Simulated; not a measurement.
**Antimonene bilayer (AA') in a perpendicular field**

Wanted: the out-of-plane response of the antimonene bilayer (AA'). A positive field points along +c.

Method: plane-wave DFT, PBE-D3(BJ), built-in PAW.

## Step 1: The starting structure

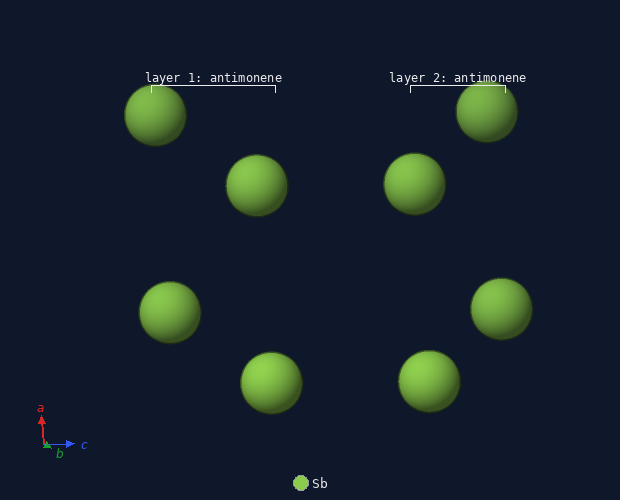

Start, viewed from the side, with the c axis across the page; antimony green. 2×1×1 cells are drawn.

The cell holds 4 atoms: 4 Sb. Its edges and angles: a = 4.120 Å, b = 4.120 Å, c = 43.600 Å, α = 90.0°, β = 90.0°, γ = 120.0°. Regions: layer 1: antimonene, 2 atoms (2 Sb); layer 2: antimonene, 2 atoms (2 Sb). Vacuum lies along c.

## Step 2: Relaxation

The starting cell is a guess, so the in-plane lattice and the atoms are relaxed first, with the slab cut off from its images along the normal.

The input, input.yaml:

```yaml
crystal:
  lattice:
    - [4.12, 0.0, 0.0]
    - [-2.06, 3.5680246636, 0.0]
    - [0.0, 0.0, 43.5999999986]
  atoms:
    - { symbol: Sb, position: [0.6666666667, 0.3333333333, 0.4277522936] }
    - { symbol: Sb, position: [0.3333333333, 0.6666666667, 0.4655963303] }
    - { symbol: Sb, position: [0.3333333333, 0.6666666667, 0.5344036697] }
    - { symbol: Sb, position: [0.6666666667, 0.3333333333, 0.5722477064] }
  periodic: [true, true, false]
kpoints:
  mp_grid: { grid: [12, 12, 1] }
hamiltonian:
  xc: pbe
  dispersion: d3bj
scf:
  occupations: { method: fermi_dirac, width: 0.05 }
  convergence: { dr2_threshold: 1.0e-09 }
relax:
  f_tol: 0.004
  max_steps: 90
  cell: {}
output:
  write_potential: true
  write_density: true
  volumetric_format: npy
```

Launch:

```sh
> dft run input.yaml --threads 4 --pin off --max-ram 8192MiB --backend cpu --events-out ev --progress --plain --runs-dir out
```

Numbers of over 12 decimals in the logs are rounded to 6 here.

What it wrote:

```text
Warning: relax.cell: scf.convergence.dr2_threshold = 1e-9 eV is looser than the 1.50551394521e-10 eV advised for a relaxation that steers and ends on the stress (1e-10 eV for each atom of the cell: 4, times the square of relax.cell.stress_2d_tol = 0.05 N/m over 16.3 Å (the atoms' height at the walk's start and 5 Å past either face), 3.067e-2 GPa, over a crystal's default 0.05). What an SCF threshold leaves in a stress goes as its square root, and in the free energy as the threshold itself, and one threshold admits the most on a small cell: [figures from the program's tests cut] Set scf.convergence.dr2_threshold to 1.50551394521e-10 eV or tighter. [rest of the remark cut]
Engine: dft, x86_64-unknown-linux-gnu
Pseudopotentials: kind: paw
Pseudopotential: Sb, paw, valence charge 15, recommended cutoff 420 eV (normal), Sb.paw
Functional definition: PBE
  parameter kappa = 0.804
  parameter beta = 0.066725
  exchange = pbe_x(kappa = kappa, mu = beta*pi^2/3)
  correlation = pbe_c(beta = beta)
Crystal: 4 atoms, lattice volume = 640.931 Å³
Basis set: ecut = 420 eV, 12397 PW (Γ), exchange–correlation on 60×60×600 points (8 copies of the dense FFT grid, shifted against one another)
Bands: 36, of which v1, the nominal top of the filled ones, is band 30 counted from 1 (29 counted from 0)
Symmetry: 12 space group operations
Space group: P-6m2 (ITA 187), of the structure as read, at distance tolerance 8.6e-5 Å
k-points: 19 of 144 (time reversal used)
Non-local potential: Sb, projectors of the file, l = 0: 2, l = 1: 2, l = 2: 2, l = 3: 2
PAW form: soft (Blöchl's): semilocal exchange-correlation on the pseudo side does not see the compensation charge
PAW one-centre angular grid: Sb, 590 points (default); XC on 64 Gauss nodes
Initial density: superposition of atomic densities (neutral atoms: chi_scale 0, normalization atom), corrected by the library's trained network
Initial wavefunctions: pseudopotential atomic-orbital guess
Functional: x = pbe(κ = 0.804, μ = 0.219515), c = pbe(β = 0.066725)
SCF iter   1: F=—  HF=-25938.287508 eV  |F-HF|=—  |Δ(HF+E_count)|=         —  Δρ=8.62e-4  dr2=7.62e-3  ethr=1.77e-3  ⟨swp⟩=16.2  Hψ=4421  notcnv=0
preconditioner: auto → LDOS  [metal: Δε(μ)=0.020 eV  Ē_g=7.379 eV  σ=0.050 eV  W_gap=0.10  n_scr=66 (ndim 8)  ℏωp=6.6 eV  f_vac=0.759  D(μ)=3.55/eV (n_scr^D=12)  β→1.0]
SCF iter   2: F=—  HF=-25938.283427 eV  |F-HF|=—  |Δ(HF+E_count)|=   4.08e-3  Δρ=4.16e-4  dr2=9.68e-4  ethr=1.27e-5  ⟨swp⟩=3.2  Hψ=1732  notcnv=0  defer=4
SCF iter   3: F=—  HF=-25938.283639 eV  |F-HF|=—  |Δ(HF+E_count)|=   2.12e-4  Δρ=1.75e-4  dr2=2.31e-4  ethr=1.61e-6  ⟨swp⟩=3.0  Hψ=1436  notcnv=0  defer=4
SCF iter   4: F=—  HF=-25938.283611 eV  |F-HF|=—  |Δ(HF+E_count)|=   2.81e-5  Δρ=6.01e-5  dr2=2.57e-5  ethr=3.85e-7  ⟨swp⟩=2.6  Hψ=1316  notcnv=0  defer=4
SCF iter   5: F=—  HF=-25938.283615 eV  |F-HF|=—  |Δ(HF+E_count)|=   3.70e-6  Δρ=2.04e-5  dr2=4.16e-6  ethr=4.29e-8  ⟨swp⟩=2.8  Hψ=1385  notcnv=0  defer=4
SCF iter   6: F=—  HF=-25938.283596 eV  |F-HF|=—  |Δ(HF+E_count)|=   1.91e-5  Δρ=7.66e-6  dr2=5.56e-7  ethr=6.93e-9  ⟨swp⟩=3.0  Hψ=1387  notcnv=0  defer=4
SCF iter   7: F=—  HF=-25938.283596 eV  |F-HF|=—  |Δ(HF+E_count)|=   5.72e-8  Δρ=2.45e-6  dr2=8.49e-8  ethr=9.27e-10  ⟨swp⟩=2.7  Hψ=1334  notcnv=0  defer=4
SCF iter   8: F=—  HF=-25938.283596 eV  |F-HF|=—  |Δ(HF+E_count)|=   5.16e-9  Δρ=1.12e-6  dr2=9.28e-9  ethr=1.42e-10  ⟨swp⟩=3.9  Hψ=1663  notcnv=0  defer=4
SCF iter   9: F=—  HF=-25938.283596 eV  |F-HF|=—  |Δ(HF+E_count)|=   2.99e-9  Δρ=3.05e-7  dr2=1.22e-9  ethr=1.55e-11  ⟨swp⟩=2.2  Hψ=1283  notcnv=0  defer=4
SCF iter  10: F=-25938.283596 eV  HF=-25938.283596 eV  |F-HF|=4.77e-10  |Δ(HF+E_count)|=   2.48e-9  Δρ=7.48e-8  dr2=9.86e-11  ethr=1.67e-12  ⟨swp⟩=11.4  Hψ=4603  notcnv=0
SCF 1 converged in 10 iterations: F = -25938.283596 eV  dr2 = 9.86e-11
  greatest PAW one-centre occupation: 0.996 electrons in one spin orbital (limit 2), on the Sb atom at site 2 (counted from 0), in its partial waves of l = 2
relax step   1: F+E_penalty+E_count = -25938.28359576 eV  Δ(F+E_penalty+E_count) = +0.000e0 eV  max|allowed force component| = 1.096e0 eV/Å  Δτ_max = 0.0000 Å  P = -0.047 N/m  Ω = 640.931 Å³  fix = [c, alpha, beta]  reactions: c -0.000 N/m  (10 SCF iters, accepted)
Crystal: 4 atoms, lattice volume = 643.606 Å³
Basis set: ecut = 420 eV, 12409 PW (Γ), exchange–correlation on 60×60×600 points (8 copies of the dense FFT grid, shifted against one another)
Initial density: handed on by an earlier stage of this run
Initial wavefunctions: those handed on with the density
iter 1 solved again at ethr=1.38e-4 eV; its pass at ethr=3.10e-3 eV (dr2=8.25e-2 eV) is discarded
SCF iter   1: F=—  HF=-25938.581458 eV  |F-HF|=—  |Δ(HF+E_count)|=         —  Δρ=3.71e-3  dr2=8.18e-2  ethr=1.38e-4  ⟨swp⟩=2.0  Hψ=4360  notcnv=0
preconditioner: auto → LDOS  [insulator: Δε(μ)=0.299 eV  Ē_g=7.390 eV  σ=0.050 eV  W_gap=0.90  n_scr=66 (ndim 8)  ℏωp=6.5 eV  f_vac=0.752  D(μ)=0.24/eV (n_scr^D=2)  ε∞_Penn≈1.8  β→1.0]
SCF iter   2: F=—  HF=-25938.599304 eV  |F-HF|=—  |Δ(HF+E_count)|=   1.78e-2  Δρ=1.74e-3  dr2=1.85e-1  ethr=1.36e-4  ⟨swp⟩=4.6  Hψ=1770  notcnv=0  recentre
SCF iter   3: F=—  HF=-25938.579062 eV  |F-HF|=—  |Δ(HF+E_count)|=   2.02e-2  Δρ=1.45e-3  dr2=5.21e-2  ethr=1.36e-4  ⟨swp⟩=5.0  Hψ=1734  notcnv=0
SCF iter   4: F=—  HF=-25938.574102 eV  |F-HF|=—  |Δ(HF+E_count)|=   4.96e-3  Δρ=2.13e-4  dr2=8.92e-4  ethr=8.69e-5  ⟨swp⟩=2.7  Hψ=976  notcnv=0  defer=2
SCF iter   5: F=—  HF=-25938.573888 eV  |F-HF|=—  |Δ(HF+E_count)|=   2.15e-4  Δρ=4.73e-5  dr2=1.81e-5  ethr=1.49e-6  ⟨swp⟩=3.9  Hψ=1533  notcnv=0  defer=2
SCF iter   6: F=—  HF=-25938.573903 eV  |F-HF|=—  |Δ(HF+E_count)|=   1.49e-5  Δρ=1.20e-5  dr2=7.52e-7  ethr=3.02e-8  ⟨swp⟩=3.1  Hψ=1367  notcnv=0  defer=2
SCF iter   7: F=—  HF=-25938.573882 eV  |F-HF|=—  |Δ(HF+E_count)|=   2.07e-5  Δρ=3.03e-6  dr2=6.04e-8  ethr=1.25e-9  ⟨swp⟩=3.5  Hψ=1388  notcnv=0  defer=2
SCF iter   8: F=—  HF=-25938.573882 eV  |F-HF|=—  |Δ(HF+E_count)|=   1.40e-7  Δρ=8.54e-7  dr2=5.58e-9  ethr=1.01e-10  ⟨swp⟩=3.7  Hψ=1519  notcnv=0  defer=2
SCF iter   9: F=-25938.573882 eV  HF=-25938.573882 eV  |F-HF|=1.52e-9  |Δ(HF+E_count)|=   2.99e-9  Δρ=1.73e-7  dr2=1.55e-10  ethr=1.67e-12  ⟨swp⟩=12.0  Hψ=4973  notcnv=0
SCF 2 converged in 9 iterations: F = -25938.573882 eV  dr2 = 1.55e-10
[...]
SCF iter   7: F=—  HF=-25938.701724 eV  |F-HF|=—  |Δ(HF+E_count)|=   2.02e-5  Δρ=3.28e-6  dr2=7.77e-8  ethr=1.45e-9  ⟨swp⟩=3.8  Hψ=1590  notcnv=0
SCF iter   8: F=—  HF=-25938.701724 eV  |F-HF|=—  |Δ(HF+E_count)|=   5.39e-8  Δρ=8.85e-7  dr2=6.19e-9  ethr=1.30e-10  ⟨swp⟩=2.8  Hψ=1331  notcnv=0
SCF iter   9: F=-25938.701724 eV  HF=-25938.701724 eV  |F-HF|=3.57e-10  |Δ(HF+E_count)|=   8.27e-9  Δρ=2.50e-7  dr2=6.02e-10  ethr=1.67e-12  ⟨swp⟩=12.2  Hψ=5054  notcnv=0
SCF 3 converged in 9 iterations: F = -25938.701724 eV  dr2 = 6.02e-10
  greatest PAW one-centre occupation: 0.996 electrons in one spin orbital (limit 2), on the Sb atom at site 1 (counted from 0), in its partial waves of l = 2
relax step   3: F+E_penalty+E_count = -25938.70172366 eV  Δ(F+E_penalty+E_count) = -1.278e-1 eV  max|allowed force component| = 2.557e-1 eV/Å  Δτ_max = 0.1950 Å  P = -0.450 N/m  Ω = 632.759 Å³  energy of the carried Pulay correction = +3.101e-4 eV  fix = [c, alpha, beta]  reactions: c -0.000 N/m  (9 SCF iters, accepted)
[...]
relax step   4: F+E_penalty+E_count = -25938.73148273 eV  Δ(F+E_penalty+E_count) = -2.976e-2 eV  max|allowed force component| = 1.454e-1 eV/Å  Δτ_max = 0.0943 Å  P = -0.216 N/m  Ω = 627.135 Å³  energy of the carried Pulay correction = +5.258e-4 eV  fix = [c, alpha, beta]  reactions: c -0.000 N/m  (9 SCF iters, accepted)
[...]
relax step   5: F+E_penalty+E_count = -25938.74183419 eV  Δ(F+E_penalty+E_count) = -1.035e-2 eV  max|allowed force component| = 4.109e-2 eV/Å  Δτ_max = 0.1102 Å  P = -0.018 N/m  Ω = 625.604 Å³  energy of the carried Pulay correction = +5.849e-4 eV  fix = [c, alpha, beta]  reactions: c -0.000 N/m  (9 SCF iters, accepted)
[...]
relax step   6: F+E_penalty+E_count = -25938.74087141 eV  Δ(F+E_penalty+E_count) = +9.628e-4 eV  max|allowed force component| = 7.982e-2 eV/Å  Δτ_max = 0.0220 Å  P = +0.137 N/m  Ω = 620.019 Å³  energy of the carried Pulay correction = +8.015e-4 eV  fix = [c, alpha, beta]  (8 SCF iters, rejected (line search))
[...]
relax step   7: F+E_penalty+E_count = -25938.74217762 eV  Δ(F+E_penalty+E_count) = -3.434e-4 eV  max|allowed force component| = 1.242e-3 eV/Å  Δτ_max = 0.0098 Å  P = -0.003 N/m  Ω = 624.275 Å³  energy of the carried Pulay correction = +6.363e-4 eV  fix = [c, alpha, beta]  reactions: c -0.000 N/m  (8 SCF iters, accepted)
Initial wavefunctions: pseudopotential atomic-orbital guess (no wavefunctions were taken with the density)
iter 1 solved again at ethr=5.13e-7 eV; its pass at ethr=3.10e-3 eV (dr2=3.08e-4 eV) is discarded
SCF iter   1: F=—  HF=-25938.741523 eV  |F-HF|=—  |Δ(HF+E_count)|=         —  Δρ=1.12e-5  dr2=1.01e-7  ethr=5.13e-7  ⟨swp⟩=5.1  Hψ=6649  notcnv=0
eigensolver tolerance schedule: the retry pair's looser diagonalisation over-reported the residual by 3049.20 of it (diagonalisation noise at 1.02 of the residual, at the tolerance the schedule requests for it); recorded, not acted on — ethr = c·dr2/N_el stays at c = 1.0e-1
preconditioner: auto → Resta (q_TF=auto, 1.847 Å⁻¹)  ε∞=1.8  [insulator: Δε(μ)=0.880 eV  Ē_g=7.315 eV  σ=0.050 eV  W_gap=1.00  n_scr=66 (ndim 8)  ℏωp=6.6 eV  f_vac=0.734  D(μ)=0.00/eV (n_scr^D=0)  ε∞_Penn≈1.8  vacuum switching on, ρ_ref=3.9e-3 e/Å³]
SCF iter   2: F=—  HF=-25938.741499 eV  |F-HF|=—  |Δ(HF+E_count)|=   2.35e-5  Δρ=6.05e-6  dr2=3.48e-8  ethr=1.68e-10  ⟨swp⟩=5.0  Hψ=2102  notcnv=0
SCF iter   3: F=—  HF=-25938.741500 eV  |F-HF|=—  |Δ(HF+E_count)|=   9.24e-8  Δρ=1.33e-6  dr2=5.66e-9  ethr=5.80e-11  ⟨swp⟩=2.8  Hψ=1333  notcnv=0
SCF iter   4: F=—  HF=-25938.741500 eV  |F-HF|=—  |Δ(HF+E_count)|=   3.52e-9  Δρ=4.36e-7  dr2=5.31e-9  ethr=9.43e-12  ⟨swp⟩=4.0  Hψ=1510  notcnv=0
SCF iter   5: F=-25938.741500 eV  HF=-25938.741500 eV  |F-HF|=6.98e-10  |Δ(HF+E_count)|=  4.98e-10  Δρ=3.08e-7  dr2=8.21e-10  ethr=1.67e-12  ⟨swp⟩=14.4  Hψ=5423  notcnv=0
SCF 8 converged in 5 iterations: F = -25938.741500 eV  dr2 = 8.21e-10
relax step   8: F+E_penalty+E_count = -25938.74149957 eV  Δ(F+E_penalty+E_count) = +6.780e-4 eV  max|allowed force component| = 1.310e-3 eV/Å  Δτ_max = 0.0000 Å  P = -0.000 N/m  Ω = 624.275 Å³  fix = [c, alpha, beta]  reactions: c -0.000 N/m  stress off target by 3.04e-4 N/m on what of the cell is left free  SCF on the basis re-selected at this cell (its energy is not comparable with the rows above)  (5 SCF iters)
basis re-selected at this cell: Δ(F+E_penalty+E_count) = +6.780e-4 eV, ΔP = +0.003 N/m vs the last step (what re-selecting the basis moved, of the pressure what is left beyond the Pulay correction that the steps carried, after the strain that the cell walked since its last selection, with what the two solves' SCF thresholds leave and, on support functions, any second-order correction that the steps lacked; it is no m [...]
WARN: The output density's exchange-correlation potential varies sharply where the density is thin. Do not read a vacuum level from v_tot or v_xc, or from such a field of the output density. On a cell that repeats whose density bears no net charge and no dipole along the vacuum's axis use v_es (v_loc + v_h of the components); under efield.dipole_correction with no amplitude use v_es + v_field, which holds any externa [...]
SCF converged after 5 iterations
Free energy (F): -25938.741500 eV
Harris-Foulkes:  -25938.741500 eV  (|F-HF|=6.98e-10)
Internal energy: -25938.741489 eV  (E = F + TS)
E sigma→0 (E₀):  -25938.741494 eV
Entropy (-TS):   -0.000010 eV (-0.003 meV/atom)
Fermi energy:    -4.257918 eV
--- Per-component energies (eV) ---
  E_band       = -1516.103469
  E_kinetic    = 826.350155
  E_local      = -177214.978932  (includes V_loc(G=0)·N_el)
  E_nonlocal   = 1448.557281
  E_hartree    = 87891.824696
  E_xc         = -552.145812
  E_vxc        = -382.519739  (∫ρ·V_xc dr)
  E_paw        = -18301.021020  (= ΣΔE_a)
  E_vpaw       = -1977.158967  (= ΣTr[D̂ρ^β])
  E_aug_tail   = -0.000006  (compensation charges beyond the density's cutoff)
  E_ewald      = 79963.806939
  E_disp       = -1.134790  (pairwise vdW)
  E_smearing   = -0.000010  (= −TS)
  E_closure    = -0.000000  (closes the sum)
  Σ components = -25938.741500   (vs F -25938.741500, Δ=0.00e0)
--- Forces (eV/Å), atoms counted from 1 ---
  atom   1  Sb     0.00000000     0.00000000    -0.00131041
  atom   2  Sb    -0.00000000    -0.00000000    -0.00003498
  atom   3  Sb    -0.00000000    -0.00000000     0.00003498
  atom   4  Sb     0.00000000     0.00000000     0.00131041
  max |Σ_I F_I| component: 9.25e-18 eV/Å
--- 2D stress c σ (N/m, compression-positive) ---
       -0.000304      -0.000000      -0.000000
       -0.000000      -0.000304       0.000000
        0.000000       0.000000       0.000000
  P = ½ c Tr σ = -0.0003 N/m
--- Band table (eV; the first three rows and the last of 19) ---
  k-point 0: bands = [... 26 lower, -4.7346, -4.7346, -4.6832, -4.6832, -3.1645, -2.7270, -1.9860, -1.9860, ... 2 higher]
  k-point 1: bands = [... 26 lower, -5.4360, -4.9134, -4.8945, -4.8622, -2.6759, -2.3714, -2.0896, -1.8379, ... 2 higher]
  k-point 2: bands = [... 26 lower, -5.8780, -5.3082, -5.2571, -4.8792, -3.0832, -2.8127, -1.5333, -1.5149, ... 2 higher]
  k-point 18: bands = [... 26 lower, -7.0762, -6.7458, -6.6092, -6.3297, -3.6429, -3.1934, -1.6703, -1.6558, ... 2 higher]
  the weakly bound empty levels are not read free of the cell's end (no_gap_told)
--- Relaxed structure (7 steps of the walk, 6 accepted, 1 SCFs on fresh bases) ---
  F+E_penalty+E_count = -25938.74149957 eV   max|allowed force component| = 1.310e-3 eV/Å   (the final SCF, on the basis selected at the relaxed cell)
  cell:  # Å, volume = 624.2746 Å³
    - [4.066111, 0, 0.0]
    - [-2.033056, 3.521356, 0.0]
    - [0.0, 0.0, 43.5999999986]
  atoms:
    - { symbol: Sb, position: [0.666667, 0.333333, 0.415759] }
    - { symbol: Sb, position: [0.333333, 0.666667, 0.453657] }
    - { symbol: Sb, position: [0.333333, 0.666667, 0.546343] }
    - { symbol: Sb, position: [0.666667, 0.333333, 0.584241] }
```

Run time: 48 s. Hardware: 4 threads of AMD EPYC 9R14 (Zen 4), shared host; peak memory 1.2 GiB.

Relaxation path:

| step | energy less that of the first step (eV) | largest force component (eV/Å) | volume (Å³) |
| --- | --- | --- | --- |
| 1 | 0.0000 | 1.0964 | 640.93 |
| 2 | -0.2903 | 0.5289 | 643.61 |
| 3 | -0.4181 | 0.2557 | 632.76 |
| 4 | -0.4479 | 0.1454 | 627.13 |
| 5 | -0.4582 | 0.0411 | 625.60 |
| 6 | -0.4573 | 0.0798 | 620.02 |
| 7 | -0.4586 | 0.0012 | 624.27 |
| 8* | -0.4579 | 0.0013 | 624.27 |

Relaxation steps marked * repeat the geometry before them on a plane-wave basis chosen anew for their cell, so energy and pressure can jump there. Relaxation step 6 was tried and not accepted.

The run keeps the 12 symmetry operations that it works with, so distortions that break them were not tested.

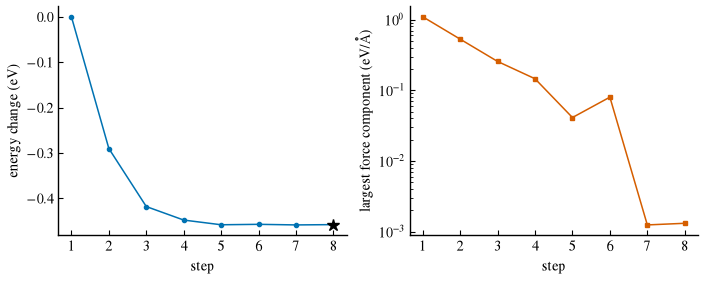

Energy and largest force along the relaxation. Stars mark steps on a basis chosen anew.

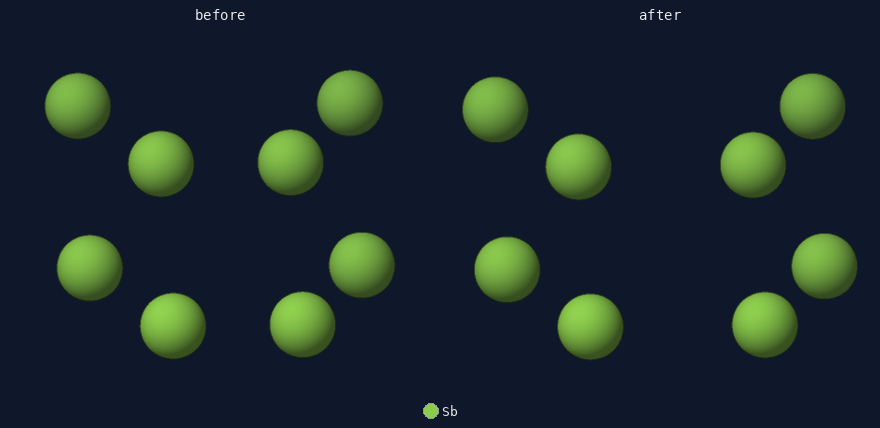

Before and after, at one scale.

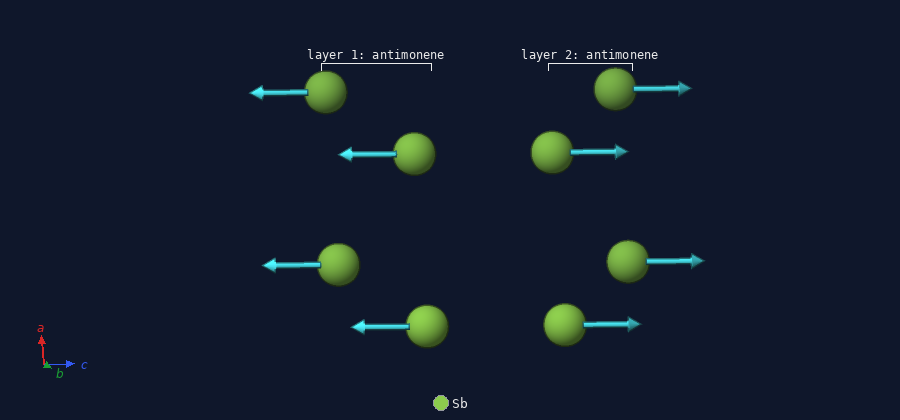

Displacements in the relaxation, exaggerated, measured against the changing cell; the longest in the cell stands for 0.52 Å. 2×1×1 cells are drawn.

| cell as run | before | after | change |
| --- | --- | --- | --- |
| a (Å) | 4.120 | 4.066 | -1.3 % |
| b (Å) | 4.120 | 4.066 | -1.3 % |

The atoms that moved most (Å, along periodic axes as changes of fractional coordinates times the final cell, across vacuum about the mean position):

| atom | dx | dy | dz | length |
| --- | --- | --- | --- | --- |
| Sb4 | 0.000 | 0.000 | 0.523 | 0.523 |
| Sb1 | 0.000 | 0.000 | -0.523 | 0.523 |
| Sb3 | 0.000 | 0.000 | 0.521 | 0.521 |
| Sb2 | 0.000 | 0.000 | -0.521 | 0.521 |

Final coordinates:

```xyz
4
Lattice="4.0661 0.0000 0.0000 -2.0331 3.5214 0.0000 0.0000 0.0000 43.6000" Properties=species:S:1:pos:R:3
Sb    2.0331    1.1738   18.1271
Sb    0.0000    2.3476   19.7794
Sb    0.0000    2.3476   23.8206
Sb    2.0331    1.1738   25.4729
```

The lattice constant a goes from 4.120 to 4.066 Å.

[end of part 1 of 3]

[Logs are printed without paths, hosts, clocks, repeated set-up lines and the standing remarks that a program may print on its own settings, such as how far it seeks lower states.]

[Hosts, paths, dates, database ids (printed as entryN), source tags and the programs' standing remarks are cut or masked in the printed files.]

[Maps of the electrostatic potential energy from the program leave out the sawtooth potential of an applied field or a dipole correction, so their vacuum need not be flat; planar profiles and work functions include it.]
